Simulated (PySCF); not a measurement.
# One shape, several levels: MgO (magnesium oxide)

Wanted: a comparison of 6 runs (HF/STO-3G, HF/3-21G, B2PLYP/aug-cc-pVTZ, B3LYP/aug-cc-pVTZ, PBE0/aug-cc-pVTZ, SCS-MP2/aug-cc-pVTZ) of MgO (magnesium oxide). 

Program for the calculation: PySCF 2.14.0.

1 further run of the same task is left out (set aside as unsound or not needed).

## Step 1: Starting point

MgO has 2 atoms, charge 0, and is taken as a singlet. As SMILES, `[O]=[Mg]`. The shape comes from GFN2-xTB, which is rough for such elements, and wasn't checked as a minimum.

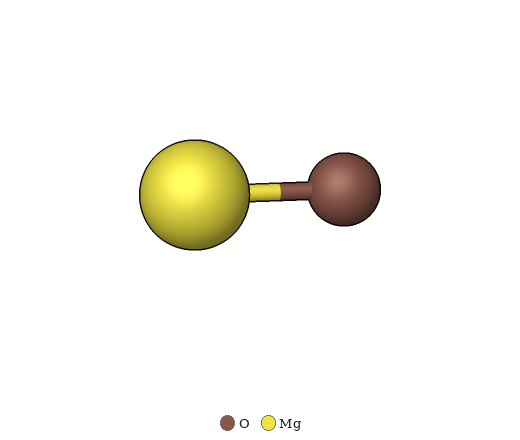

Viewed from a chosen angle; oxygen brown, magnesium yellow.

## Step 2: The energy at HF/STO-3G (run 1)

Input file geometry.xyz:

```xyz
2
MgO
O      0.000000     0.000000     0.000000
Mg     0.000000     0.000000     1.641970
```

Input file calc.py:

```python
# magnesium oxide
from pyscf import gto

system = gto.Mole()
system.atom = 'geometry.xyz'
system.verbose = 3
system.basis = 'sto-3g'
system.max_memory = 1860
system.build()

mf = system.RHF()
mf.conv_tol = 1e-10
mf.kernel()
if not mf.converged:
    mf = mf.newton().run(mf.mo_coeff, mf.mo_occ)

e_final = mf.e_tot
print('Final energy', e_final)
```

Started as:

```console
$ OMP_NUM_THREADS=1 python calc.py
```

Log:

```text
converged SCF energy = -270.769324227381
Final energy -270.76932422738054
```

Wall time 0.84 s (1 thread of Arm Neoverse V1, shared host); peak memory 0.11 GiB.

## Step 3: A single-point energy at HF/3-21G (run 2)

Input file job.py:

```python
# magnesium oxide
from pyscf import gto

system = gto.M(
    atom='O 0.000000 0.000000 0.000000; Mg 0.000000 0.000000 1.641970',
    max_memory=1860,
    spin=0,
    verbose=3,
    basis='3-21g',
)

calc0 = system.RHF()
calc0.conv_tol = 1e-10
calc0.kernel()
if not calc0.converged:
    calc0 = calc0.newton().run(calc0.mo_coeff, calc0.mo_occ)

energy = calc0.e_tot
print('E = %.10f Eh' % energy)
```

Started as:

```console
$ OMP_NUM_THREADS=1 python job.py
```

Log:

```text
converged SCF energy = -272.77703777554
E = -272.7770377755 Eh
```

Run time: 0.87 s. Hardware: 1 thread of Arm Neoverse V1, shared host; peak memory 0.11 GiB.

Run 3 isn't shown in full; the table further down has it.

## Step 4: The energy at B3LYP/aug-cc-pVTZ (run 4)

Input file input.py:

```python
from pyscf import gto, dft

mol = gto.M(
    atom='''
O      0.000000     0.000000     0.000000
Mg     0.000000     0.000000     3.102874
''',
    verbose=3,
    unit='bohr',
    max_memory=1860,
    basis='aug-cc-pvtz',
    charge=0,
    spin=0,
)

ks = dft.RKS(mol)
ks.xc = 'b3lyp'
ks.grids.level = 5
ks.conv_tol = 1e-10
ks.kernel()
if not ks.converged:
    ks = ks.newton().run(ks.mo_coeff, ks.mo_occ)

energy = ks.e_tot
print('E = %.10f Eh' % energy)
```

Started as:

```console
$ OMP_NUM_THREADS=1 python input.py
```

Log:

```text
converged SCF energy = -275.269476570965
E = -275.2694765710 Eh
```

Wall time 8.7 s (1 thread of Arm Neoverse V1, shared host); peak memory 0.44 GiB.

Run 5 isn't shown in full; the table further down has it.

## Step 5: The energy at SCS-MP2/aug-cc-pVTZ (run 6)

Input file mol.xyz:

```xyz
2

O      0.000000     0.000000     0.000000
Mg     0.000000     0.000000     1.641970
```

Input file input.py:

```python
from pyscf import gto, mp

mol = gto.M(
    atom='mol.xyz',
    spin=0,
    verbose=3,
    basis='aug-cc-pvtz',
    max_memory=1860,
)

mf = mol.RHF()
mf.conv_tol = 1e-10
mf.kernel()
if not mf.converged:
    mf = mf.newton().run(mf.mo_coeff, mf.mo_occ)

pt = mp.MP2(mf, frozen=2).run()
etot = mf.e_tot + 1.2 * pt.e_corr_os + pt.e_corr_ss / 3
print('E(%s) = %.9f' % ('SCS-MP2', etot))
```

Started as:

```console
$ OMP_NUM_THREADS=1 python input.py
```

Log:

```text
converged SCF energy = -274.376295167108
E(RMP2) = -274.732659777166  E_corr = -0.356364610057836
E(SCS-RMP2) = -274.722014543004  E_corr = -0.345719375895609
E(SCS-MP2) = -274.722014543
```

Run time: 2.5 s. Hardware: 1 thread of Arm Neoverse V1, shared host; peak memory 0.22 GiB.

## Step 6: The series

```csv
run,level,frozen core orbitals,integration grid,energy (Eh),dipole moment (D) of the reference,HOMO energy (eV),LUMO energy (eV),wall time
1,HF/STO-3G,–,–,-270.769324,5.22,-3.12,8.16,0.84 s
2,HF/3-21G,–,–,-272.777038,6.48,-8.27,-0.74,0.87 s
3,B2PLYP/aug-cc-pVTZ,2,5,-275.111305,8.01,-7.54,-2.67,34 s
4,B3LYP/aug-cc-pVTZ,–,5,-275.269477,7.27,-6.10,-3.76,8.7 s
5,PBE0/aug-cc-pVTZ,–,5,-275.053773,7.50,-6.22,-3.49,30 s
6,SCS-MP2/aug-cc-pVTZ,2,–,-274.722015,9.24,-8.92,-1.39,2.5 s
```

## Step 7: Results

| quantity | value |
| --- | --- |
| run 6: total energy | -274.72201 Eh |
| run 6: dipole moment (Hartree–Fock density) | 9.24 D |
| run 6: HOMO energy (Hartree–Fock orbitals) | -8.92 eV |
| run 6: LUMO energy (Hartree–Fock orbitals) | -1.39 eV |
| run 6: HOMO–LUMO gap (Hartree–Fock orbitals) | 7.52 eV |
| run 6: correlation energy (2 core orbitals frozen) | -345.7 mEh |

**Reading.** Over runs 1, 2, 3, 4, 5 the dipole moment (its size) runs from 5.22 D (HF/STO-3G) to 8.01 D (B2PLYP/aug-cc-pVTZ). The two ends differ in method and basis. A double hybrid's value is that of its SCF part. Over runs 1, 2, 3, 4, 5 the HOMO–LUMO gap runs from 2.34 eV (B3LYP/aug-cc-pVTZ) to 11.28 eV (HF/STO-3G). Totals of different functionals can't be ranked against each other. In run 1 the basis is minimal, so the values are rough. All runs together took 77 s, the longest 34 s.
